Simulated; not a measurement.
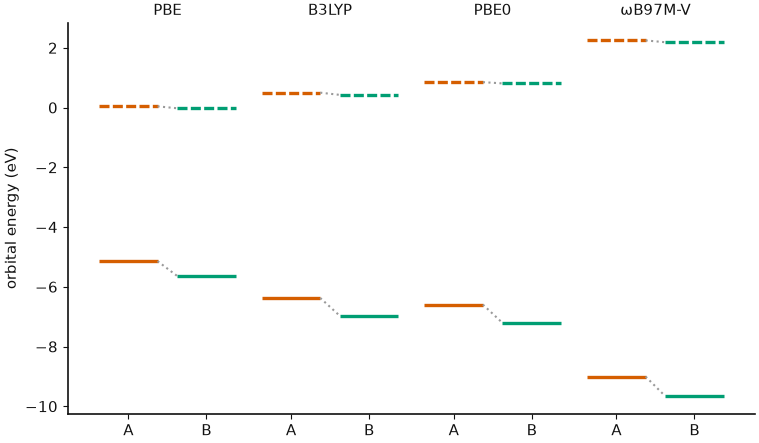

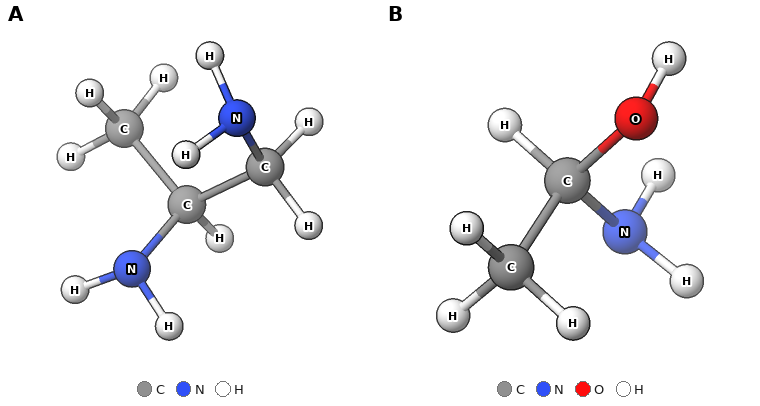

One change: A, C₃H₁₀N₂ (SMILES C[C@H](N)CN), becomes B, C₂H₇NO (SMILES C[C@H](N)O). CH₄N (bound through C) on C is replaced by OH. HOMO (solid) and LUMO (dashed) computed in def2-TZVPP at PBE0-D4/def2-TZVP geometries, both minima by their frequencies, gas phase. Empty levels above zero depend strongly on the basis.

What does the change do to HOMO and LUMO?

Answer. PBE: the HOMO falls by 0.49 eV, the LUMO falls by 0.06 eV, and the separation goes from 5.18 to 5.61 eV. B3LYP: the HOMO falls by 0.60 eV, the LUMO falls by 0.07 eV, and the separation goes from 6.87 to 7.39 eV. PBE0: the HOMO falls by 0.61 eV, the LUMO falls by 0.04 eV, and the separation goes from 7.45 to 8.02 eV. ωB97M-V: the HOMO falls by 0.65 eV, the LUMO falls by 0.06 eV, and the separation goes from 11.25 to 11.85 eV.

Do the functionals agree on the effect?

Answer. They agree on the direction for both levels; the HOMO shift lies between −0.65 and −0.49 eV and the LUMO shift between −0.07 and −0.04 eV, while the separations themselves differ by up to 6.2 eV between functionals.

Known limits of this run: one conformer of each flexible molecule.
